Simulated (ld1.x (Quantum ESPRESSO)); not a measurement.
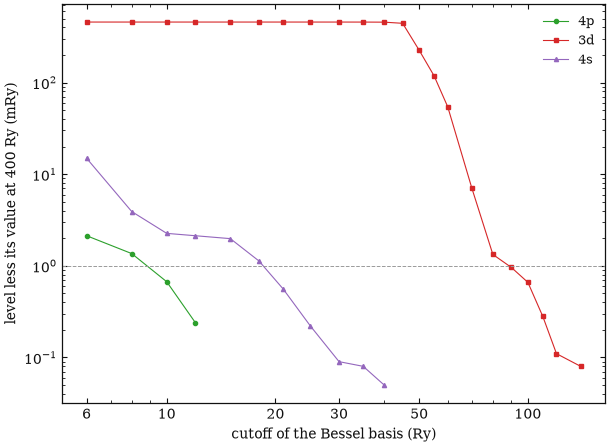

The pseudo-atom Hamiltonian at the reference potential is diagonalised in spherical Bessel functions (20 bohr box) up to the cutoff. Curves: distance of each valence level from its value at 400 Ry.

Input of ld1.x (Quantum ESPRESSO) 7.5:

```
 &input
   title='Cu', zed=29., rel=1, dft='PZ', iswitch=3,
   config='[Ar] 3d10 4s1 4p0',
   nld=3, rlderiv=3.15, eminld=-2.0, emaxld=5.0, deld=0.02
 /
 &inputp
   pseudotype=2, tm=.false., lloc=0,
   nlcc=.true., new_core_ps=.true., rcore=1.24,
   file_pseudopw='Cu.UPF', file_wfcaegen='ae.wfc', file_wfcncgen='nc.wfc', file_beta='beta', file_chi='chi'
 /
3
4P  2  1   0.00   0.00  2.90  2.90  0.0
3D  3  2  10.00   0.00  1.50  1.50  0.0
4S  1  0   1.00   0.00  2.30  2.30  0.0
 &test
   configts(1)='3d10 4s1 4p0'
 /
```

Command:
```bash
ld1.x < Cu.in > Cu.out
```

Functional and relativity: LDA (PZ), scalar-relativistic.

At which cutoff does each level come within 1 mRy for good?

4p: 10 Ry; 3d: 90 Ry; 4s: 21 Ry.

What cutoffs are needed for 10 mRy and 1 mRy in the sum of levels?

90 Ry and 140 Ry, on the ladder of cutoffs that was run.

Which occupied shell is the hardest?

3d: its level needs 90 Ry to come within 1 mRy, against 21 Ry for 4s.

Timing: the calculation behind this took 1.7 s (wall time) on one thread (processor not recorded).
